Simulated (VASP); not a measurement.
# YbAl3: structure and properties in VASP, part 2 of 11

Wanted: the relaxed cell of YbAl3 and its properties. The start is a computed cell from the Materials Project.

VASP 6.6.1, plane waves and PAW; the level of theory is named at each step.

Still holding for the runs below: The k-mesh is coarse for a metal. DFT+U on an f shell has many metastable occupations, and no search among them was made.

So far. Step 2 (Magnetic order: ferromagnetic): The moments fall under 0.1 μB, and the mesh shows no gap.

## Step 3: Magnetic order: antiferromagnetic, q = (0, 0, 1/2)

This step: PBEsol, DFT+U (Yb f 5 eV), spin-polarised from an antiferromagnetic start; plane waves and PAW (Yb, Al) (VASP 6.6.1).

System of this step: YbAl3. The structure is cubic, space group Pm-3m (No. 221). The conventional cell has a = 4.292 Å, b = 4.292 Å, c = 4.292 Å, α = 90.00°, β = 90.00°, γ = 90.00°. Nearest to Yb lie 12 Al at 3.03 Å. Al has 8 Al at 3.03 Å and 4 Yb at 3.03 Å nearest. Nearest to Al lie 8 Al at 3.03 Å and 4 Yb at 3.03 Å. Farther neighbours are not listed.

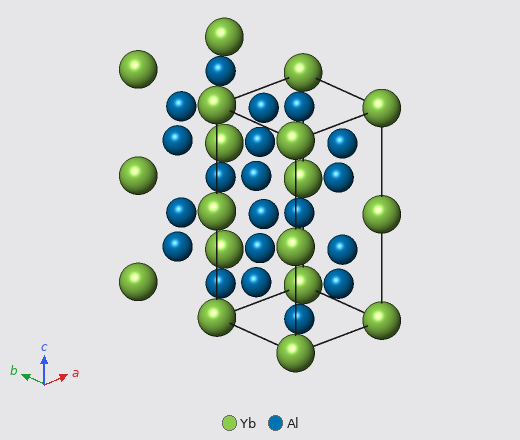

The cell of this step (ytterbium green, aluminium blue). 1×2×1 cells are drawn. Some periodic images of atoms are drawn too.

Next, a pattern with opposite moments, which needs a doubled cell; q is given in the reciprocal vectors of the primitive cell.

The input, INCAR:

```
SYSTEM = YbAl3
PREC = Accurate
ENCUT = 450
EDIFF = 1E-06
NELM = 150
ISMEAR = 1
SIGMA = 0.2
LREAL = .FALSE.
ALGO = Normal
GGA = PS
NBANDS = 45
ISPIN = 2
MAGMOM = 1 -1 0 0 0 0 0 0
LDAU = .TRUE.
LDAUTYPE = 2
LDAUL = 3 -1
LDAUU = 5 0
LDAUJ = 0 0
LDAUPRINT = 1
LASPH = .TRUE.
LMAXMIX = 6
AMIX = 0.2
BMIX = 1E-04
AMIX_MAG = 0.8
BMIX_MAG = 1E-04
LORBIT = 11
LWAVE = .FALSE.
LCHARG = .FALSE.
KPAR = 8
ISIF = 2
```

The input, POSCAR:

```
YbAl3
1.0
    4.2921000000      0.0000000000      0.0000000000
    0.0000000000      4.2921000000      0.0000000000
    0.0000000000      0.0000000000      8.5842000000
Yb Al
2 6
Direct
    0.0000000000      0.0000000000      0.0000000000
    0.0000000000      0.0000000000      0.5000000000
    0.0000000000      0.5000000000      0.2500000000
    0.0000000000      0.5000000000      0.7500000000
    0.5000000000      0.5000000000      0.0000000000
    0.5000000000      0.5000000000      0.5000000000
    0.5000000000      0.0000000000      0.2500000000
    0.5000000000      0.0000000000      0.7500000000
```

The input, KPOINTS:

```
Automatic mesh
0
Gamma
5 5 3
0 0 0
```

The projector-augmented-wave data sets are Yb and Al (PBE family, release 64).

Launch:

```bash
$ mpirun -np 8 vasp_std
```

The program printed:

```text
[banner, memory and clock lines left out]
running    8 mpi-ranks, on    1 nodes
 distrk:  each k-point on    1 cores,    8 groups
 distr:  one band on    1 cores,    1 groups

 POSCAR found type information on POSCAR YbAl
 POSCAR found :  2 types and       8 ions
 [... a notice as in an earlier step ...]

 [... a notice as in an earlier step ...]

 LDA part: xc-table for (Slater+PW92), standard interpolation
 POSCAR, INCAR and KPOINTS ok, starting setup
 FFT: planning ... GRIDC
 FFT: planning ... GRID_SOFT
 FFT: planning ... GRID
 WAVECAR not read
 entering main loop
       N       E                     dE             d eps       ncg     rms          rms(c)
DAV:   1     0.463318921698E+03    0.46332E+03   -0.19585E+04  3393   0.755E+03
DAV:   2     0.759968135988E+02   -0.38732E+03   -0.35652E+03  3317   0.106E+03
DAV:   3    -0.162995941147E+02   -0.92296E+02   -0.89082E+02  2874   0.219E+02
DAV:   4    -0.291807372631E+02   -0.12881E+02   -0.12661E+02  3824   0.850E+01
DAV:   5    -0.330827748449E+02   -0.39020E+01   -0.38910E+01  4240   0.345E+01    0.566E+01
DAV:   6    -0.332493549495E+02   -0.16658E+00   -0.83881E+00  3904   0.102E+02    0.362E+01
DAV:   7    -0.332818232853E+02   -0.32468E-01   -0.27795E+00  3336   0.699E+01    0.250E+01
DAV:   8    -0.332602812833E+02    0.21542E-01   -0.24113E+00  3520   0.745E+01    0.172E+01
DAV:   9    -0.331091476832E+02    0.15113E+00   -0.12871E+00  3600   0.456E+01    0.619E+00
DAV:  10    -0.331267607148E+02   -0.17613E-01   -0.49569E-01  4216   0.142E+01    0.458E+00
DAV:  11    -0.331390109555E+02   -0.12250E-01   -0.13323E-01  4080   0.137E+00    0.548E+00
DAV:  12    -0.331388991549E+02    0.11180E-03   -0.47094E-03  4296   0.555E-01    0.552E+00
DAV:  13    -0.331371369916E+02    0.17622E-02   -0.58694E-04  3872   0.108E+00    0.482E+00
DAV:  14    -0.331310555827E+02    0.60814E-02   -0.12776E-02  3896   0.367E+00    0.303E+00
DAV:  15    -0.331301572194E+02    0.89836E-03   -0.83116E-03  4024   0.117E+00    0.334E+00
DAV:  16    -0.331304458330E+02   -0.28861E-03   -0.20522E-03  4120   0.642E-01    0.388E+00
DAV:  17    -0.331302967393E+02    0.14909E-03   -0.33400E-04  3408   0.466E-01    0.340E+00
DAV:  18    -0.331302754264E+02    0.21313E-04   -0.83288E-05  3856   0.352E-01    0.321E+00
DAV:  19    -0.331303701248E+02   -0.94698E-04   -0.15694E-04  3835   0.672E-01    0.299E+00
DAV:  20    -0.331305544730E+02   -0.18435E-03   -0.25853E-04  4104   0.296E-01    0.275E+00
DAV:  21    -0.331305601484E+02   -0.56753E-05   -0.31304E-05  4136   0.893E-02    0.255E+00
DAV:  22    -0.331305273964E+02    0.32752E-04   -0.53238E-06  2544   0.457E-02    0.241E+00
DAV:  23    -0.331303414765E+02    0.18592E-03   -0.13956E-04  3840   0.229E-01    0.143E+00
DAV:  24    -0.331302795008E+02    0.61976E-04   -0.13464E-04  4224   0.158E-01    0.617E-01
DAV:  25    -0.331302642510E+02    0.15250E-04   -0.50191E-05  3872   0.839E-02    0.237E-01
DAV:  26    -0.331302655443E+02   -0.12933E-05   -0.23966E-05  3232   0.633E-02    0.230E-01
DAV:  27    -0.331302636972E+02    0.18471E-05   -0.47076E-06  2048   0.362E-02    0.219E-01
DAV:  28    -0.331302601160E+02    0.35812E-05   -0.81681E-06  2816   0.460E-02    0.746E-02
DAV:  29    -0.331302606430E+02   -0.52700E-06   -0.64356E-06  2832   0.223E-02
   1 F= -.33130261E+02 E0= -.33125325E+02  d E =-.148068E-01  mag=     0.0000
```

It took 72 s on 8 MPI ranks of Intel Xeon 6975P-C (Granite Rapids), shared host; peak memory 2.7 GiB; 7.6 min of CPU time.

From OUTCAR (step 3):

```text
  LATTYP: Found a simple tetragonal cell.
 ALAT       =     4.2921000000
 C/A-ratio  =     2.0000000000

 Subroutine GETGRP returns: Found 16 space group operations
 (whereof 16 operations were pure point group operations)

The static configuration has the point symmetry D_4h.

 Found     12 irreducible k-points:

   k-points           NKPTS =     12   k-points in BZ     NKDIM =     12   number of bands    NBANDS=     45

   dimension x,y,z NGX =    30 NGY =   30 NGZ =   60
   dimension x,y,z NGXF=    60 NGYF=   60 NGZF=  120

   ENCUT  =  450.0 eV  33.07 Ry    5.75 a.u.   7.42  7.42 14.85*2*pi/ulx,y,z

   NELECT =      66.0000    total number of electrons

atom =   1  type =  1  l = 3

 onsite density matrix

spin component  1

  0.9767 -0.0000  0.0043 -0.0000 -0.0000  0.0000 -0.0000
 -0.0000  0.9756 -0.0000  0.0000  0.0000 -0.0000 -0.0000
  0.0043 -0.0000  0.9757 -0.0000  0.0000  0.0000  0.0000
 -0.0000  0.0000 -0.0000  0.9804  0.0000 -0.0000  0.0000
 -0.0000  0.0000  0.0000  0.0000  0.9757 -0.0000 -0.0043
  0.0000 -0.0000  0.0000 -0.0000 -0.0000  0.9721  0.0000
 -0.0000 -0.0000  0.0000  0.0000 -0.0043  0.0000  0.9767

spin component  2

  0.9767 -0.0000  0.0043 -0.0000 -0.0000  0.0000 -0.0000
 -0.0000  0.9756  0.0000  0.0000  0.0000 -0.0000 -0.0000
  0.0043  0.0000  0.9757 -0.0000  0.0000  0.0000  0.0000
 -0.0000  0.0000 -0.0000  0.9804  0.0000 -0.0000  0.0000
 -0.0000  0.0000  0.0000  0.0000  0.9757 -0.0000 -0.0043
  0.0000 -0.0000  0.0000 -0.0000 -0.0000  0.9722  0.0000
 -0.0000 -0.0000  0.0000  0.0000 -0.0043  0.0000  0.9767

 occupancies and eigenvectors

  o =  0.9719  v =  0.6657  0.0000 -0.7462  0.0000  0.0000 -0.0000  0.0000  0.0000  0.0000  0.0000  0.0000  0.0000  0.0000  0.0000      0.0000  0.0000  0.0000  0.0000  0.0000  0.0000  0.0000  0.0000  0.0000  0.0000  0.0000  0.0000  0.0000  0.0000
  o =  0.9719  v =  0.0000  0.0000 -0.0000 -0.0000 -0.7462  0.0000 -0.6657  0.0000  0.0000  0.0000  0.0000  0.0000  0.0000  0.0000      0.0000  0.0000  0.0000  0.0000  0.0000  0.0000  0.0000  0.0000  0.0000  0.0000  0.0000  0.0000  0.0000  0.0000
  o =  0.9719  v =  0.0000  0.0000  0.0000  0.0000  0.0000  0.0000  0.0000  0.0000 -0.0000 -0.0000 -0.0000 -0.7460 -0.0000 -0.6659      0.0000  0.0000  0.0000  0.0000  0.0000  0.0000  0.0000  0.0000  0.0000  0.0000  0.0000  0.0000  0.0000  0.0000
  o =  0.9719  v =  0.0000  0.0000  0.0000  0.0000  0.0000  0.0000  0.0000  0.6659  0.0000 -0.7460  0.0000  0.0000 -0.0000  0.0000      0.0000  0.0000  0.0000  0.0000  0.0000  0.0000  0.0000  0.0000  0.0000  0.0000  0.0000  0.0000  0.0000  0.0000
  o =  0.9721  v =  0.0000  0.0000  0.0000 -0.0000 -0.0000 -1.0000 -0.0000  0.0000  0.0000  0.0000  0.0000  0.0000  0.0000  0.0000      0.0000  0.0000  0.0000  0.0000  0.0000  0.0000  0.0000  0.0000  0.0000  0.0000  0.0000  0.0000  0.0000  0.0000
  o =  0.9722  v =  0.0000  0.0000  0.0000  0.0000  0.0000  0.0000  0.0000  0.0000 -0.0000  0.0000 -0.0000  0.0000 -1.0000 -0.0000      0.0000  0.0000  0.0000  0.0000  0.0000  0.0000  0.0000  0.0000  0.0000  0.0000  0.0000  0.0000  0.0000  0.0000
  o =  0.9756  v =  0.0000  1.0000 -0.0000  0.0000  0.0000  0.0000  0.0000  0.0000  0.0000  0.0000  0.0000  0.0000  0.0000  0.0000      0.0000  0.0000  0.0000  0.0000  0.0000  0.0000  0.0000  0.0000  0.0000  0.0000  0.0000  0.0000  0.0000  0.0000
  o =  0.9756  v =  0.0000  0.0000  0.0000  0.0000  0.0000  0.0000  0.0000  0.0000  1.0000  0.0000  0.0000 -0.0000 -0.0000 -0.0000      0.0000  0.0000  0.0000  0.0000  0.0000  0.0000  0.0000  0.0000  0.0000  0.0000  0.0000  0.0000  0.0000  0.0000
  o =  0.9804  v =  0.0000 -0.0000  0.0000  1.0000  0.0000 -0.0000 -0.0000  0.0000  0.0000  0.0000  0.0000  0.0000  0.0000  0.0000      0.0000  0.0000  0.0000  0.0000  0.0000  0.0000  0.0000  0.0000  0.0000  0.0000  0.0000  0.0000  0.0000  0.0000
  o =  0.9804  v =  0.0000  0.0000  0.0000  0.0000  0.0000  0.0000  0.0000  0.0000  0.0000 -0.0000 -1.0000  0.0000  0.0000 -0.0000      0.0000  0.0000  0.0000  0.0000  0.0000  0.0000  0.0000  0.0000  0.0000  0.0000  0.0000  0.0000  0.0000  0.0000
  o =  0.9805  v =  0.0000 -0.0000  0.0000  0.0000 -0.6657  0.0000  0.7462  0.0000  0.0000  0.0000  0.0000  0.0000  0.0000  0.0000      0.0000  0.0000  0.0000  0.0000  0.0000  0.0000  0.0000  0.0000  0.0000  0.0000  0.0000  0.0000  0.0000  0.0000
  o =  0.9805  v = -0.7462  0.0000 -0.6657  0.0000  0.0000 -0.0000  0.0000  0.0000  0.0000  0.0000  0.0000  0.0000  0.0000  0.0000      0.0000  0.0000  0.0000  0.0000  0.0000  0.0000  0.0000  0.0000  0.0000  0.0000  0.0000  0.0000  0.0000  0.0000
  o =  0.9805  v =  0.0000  0.0000  0.0000  0.0000  0.0000  0.0000  0.0000  0.0000  0.0000 -0.0000  0.0000  0.6659  0.0000 -0.7460      0.0000  0.0000  0.0000  0.0000  0.0000  0.0000  0.0000  0.0000  0.0000  0.0000  0.0000  0.0000  0.0000  0.0000
  o =  0.9805  v =  0.0000  0.0000  0.0000  0.0000  0.0000  0.0000  0.0000 -0.7460  0.0000 -0.6659  0.0000  0.0000 -0.0000  0.0000      0.0000  0.0000  0.0000  0.0000  0.0000  0.0000  0.0000  0.0000  0.0000  0.0000  0.0000  0.0000  0.0000  0.0000

atom =   2  type =  1  l = 3

 onsite density matrix

spin component  1

  0.9767 -0.0000  0.0043 -0.0000 -0.0000  0.0000 -0.0000
 -0.0000  0.9756  0.0000  0.0000 -0.0000 -0.0000 -0.0000
  0.0043  0.0000  0.9757  0.0000  0.0000 -0.0000  0.0000
 -0.0000  0.0000  0.0000  0.9804  0.0000 -0.0000  0.0000
[...]
o =  0.9804  v =  0.0000  0.0000  0.0000  0.0000  0.0000  0.0000  0.0000 -0.0000 -0.0000 -0.0000 -1.0000 -0.0000 -0.0000  0.0000      0.0000  0.0000  0.0000  0.0000  0.0000  0.0000  0.0000  0.0000  0.0000  0.0000  0.0000  0.0000  0.0000  0.0000
  o =  0.9804  v =  0.0000  0.0000 -0.0000 -1.0000 -0.0000  0.0000  0.0000  0.0000  0.0000  0.0000  0.0000  0.0000  0.0000  0.0000      0.0000  0.0000  0.0000  0.0000  0.0000  0.0000  0.0000  0.0000  0.0000  0.0000  0.0000  0.0000  0.0000  0.0000
  o =  0.9805  v =  0.0000  0.0000  0.0000  0.0000  0.0000  0.0000  0.0000 -0.0000 -0.0000 -0.0000 -0.0000  0.6657  0.0000 -0.7462      0.0000  0.0000  0.0000  0.0000  0.0000  0.0000  0.0000  0.0000  0.0000  0.0000  0.0000  0.0000  0.0000  0.0000
  o =  0.9805  v =  0.0000  0.0000  0.0000  0.0000  0.0000  0.0000  0.0000  0.7462  0.0000  0.6657 -0.0000  0.0000  0.0000 -0.0000      0.0000  0.0000  0.0000  0.0000  0.0000  0.0000  0.0000  0.0000  0.0000  0.0000  0.0000  0.0000  0.0000  0.0000
  o =  0.9805  v =  0.0000  0.0000  0.0000  0.0000 -0.6659  0.0000  0.7460  0.0000  0.0000  0.0000  0.0000  0.0000  0.0000  0.0000      0.0000  0.0000  0.0000  0.0000  0.0000  0.0000  0.0000  0.0000  0.0000  0.0000  0.0000  0.0000  0.0000  0.0000
  o =  0.9805  v = -0.7460  0.0000 -0.6659  0.0000  0.0000 -0.0000  0.0000  0.0000  0.0000  0.0000  0.0000  0.0000  0.0000  0.0000      0.0000  0.0000  0.0000  0.0000  0.0000  0.0000  0.0000  0.0000  0.0000  0.0000  0.0000  0.0000  0.0000  0.0000

 E-fermi :   5.0949

 spin component 1
 k-point     1 :       0.0000    0.0000    0.0000
  band No.  band energies     occupation
    ...
     29       4.2196      1.00000
     30       4.4652      1.00004
     31       4.5585      1.00049
     32       4.5585      1.00049
     33       4.5620      1.00054
     34       5.7791     -0.00001
     35       6.8525     -0.00000
     36       6.8525     -0.00000
     37       6.8867     -0.00000
     38       7.1906     -0.00000
    ...

 k-point     2 :       0.2000    0.0000    0.0000
  band No.  band energies     occupation
    ...
     28       4.2200      1.00000
     29       4.2264      1.00000
     30       4.4186      1.00001
     31       4.4928      1.00009
     32       4.4964      1.00010
     33       5.1804      0.17226
     34       6.1733     -0.00000
     35       6.6464     -0.00000
     36       6.6790     -0.00000
     37       7.4420     -0.00000
    ...

 k-point     3 :       0.4000    0.0000    0.0000
  band No.  band energies     occupation
    ...
     27       4.2148      1.00000
     28       4.2226      1.00000
     29       4.2866      1.00000
     30       4.2906      1.00000
     31       4.3096      1.00000
     32       5.1484      0.28238
     33       5.5011     -0.00721
     34       6.1738     -0.00000
     35       6.6434     -0.00000
     36       6.9106     -0.00000
    ...

 k-point     4 :       0.2000    0.2000    0.0000
  band No.  band energies     occupation
    ...
     29       4.2276      1.00000
     30       4.2346      1.00000
     31       4.5140      1.00016
     32       4.5212      1.00019
     33       4.6139      1.00175
     34       5.9995     -0.00000
     35       6.5340     -0.00000
     36       6.6976     -0.00000
     37       6.7127     -0.00000
     38       8.5120     -0.00000
    ...

  Total       -3.7988321     -3.7988321     -3.7696399      0.0000000      0.0000000     -0.0000000
  in kB      -38.4876322    -38.4876322    -38.1918727      0.0000000      0.0000000     -0.0000000
  external PRESSURE =     -38.3890457 kB  Pullay stress =       0.0000000 kB

  energy-cutoff  :      450.00
  volume of cell :      158.14
      direct lattice vectors                 reciprocal lattice vectors
     4.292100000  0.000000000  0.000000000     0.232986184  0.000000000  0.000000000
     0.000000000  4.292100000  0.000000000     0.000000000  0.232986184  0.000000000
     0.000000000  0.000000000  8.584200000     0.000000000  0.000000000  0.116493092

 POSITION                                       TOTAL-FORCE (eV/Angst)
 -----------------------------------------------------------------------------------
      0.00000      0.00000      0.00000         0.000000      0.000000     -0.000000
      0.00000      0.00000      4.29210         0.000000      0.000000      0.000000
      0.00000      2.14605      2.14605         0.000000     -0.000000      0.000000
      0.00000      2.14605      6.43815         0.000000     -0.000000     -0.000000
      2.14605      2.14605      0.00000        -0.000000      0.000000      0.000000
      2.14605      2.14605      4.29210        -0.000000      0.000000      0.000000
      2.14605      0.00000      2.14605         0.000000     -0.000000      0.000000
      2.14605      0.00000      6.43815         0.000000     -0.000000     -0.000000
 -----------------------------------------------------------------------------------
    total drift:                                0.000000      0.000000      0.000000

  FREE ENERGIE OF THE ION-ELECTRON SYSTEM (eV)
  ---------------------------------------------------
  free  energy   TOTEN  =       -33.1302606430 eV

  energy  without entropy=      -33.1154538271  energy(sigma->0) =      -33.12532504

 total charge
# of ion       s       p       d       f       tot
--------------------------------------------------
    1        2.138   6.081   0.541  13.657  22.416
    2        2.138   6.081   0.541  13.657  22.416
    3        0.434   0.331   0.000   0.000   0.765
    4        0.434   0.331   0.000   0.000   0.765
    5        0.434   0.330   0.000   0.000   0.764
    6        0.434   0.330   0.000   0.000   0.764
    7        0.434   0.331   0.000   0.000   0.765
    8        0.434   0.331   0.000   0.000   0.765
--------------------------------------------------
tot          6.881  14.146   1.082  27.313  49.421

 magnetization (x)
# of ion       s       p       d       f       tot
--------------------------------------------------
    1       -0.000  -0.000  -0.000  -0.000  -0.000
    2        0.000   0.000   0.000   0.000   0.000
    3        0.000   0.000   0.000   0.000   0.000
    4        0.000   0.000   0.000   0.000   0.000
    5        0.000   0.000   0.000   0.000   0.000
    6       -0.000  -0.000   0.000   0.000  -0.000
    7        0.000   0.000   0.000   0.000   0.000
    8        0.000   0.000   0.000   0.000   0.000
--------------------------------------------------
tot          0.000   0.000   0.000   0.000   0.000

[... 6 further parts left out ...]
```

At this level the cell is under a tension of 3.8 GPa, so at these settings it is away from equilibrium.

This step gave:

```yaml
scf_cycles: 29
electrons: 66
bands: 45
irreducible_k_points: 12
symmetry_operations: 16
free_energy_toten: -33.13 eV
energy_at_zero_smearing: -33.13 eV
fermi_energy: 5.095 eV
pressure: -3.839 GPa
```

The spin moment in the PAW sphere vanishes on all atoms.

The energy lies -4.2 meV an atom from the first pattern, a difference of sampling, since both runs hold the same state. The moments fall under 0.1 μB, and the mesh shows no gap.

[end of part 2 of 11]

[Lines on the potential files, build, host, timing and source positions are cut from VASP's logs without a mark.]

[Logs are printed without paths, hosts, clocks, repeated set-up lines and the standing remarks that a program may print on its own settings, such as how far it seeks lower states.]

[Hosts, paths, dates, database ids (printed as entryN), source tags and the programs' standing remarks are cut or masked in the printed files.]

[A measured line is paired with the nearest computed mode of its activity, which favours agreement.]

[In band tables of VASP the shares of atoms and orbitals are scaled to a sum of 1 inside the atoms' spheres.]
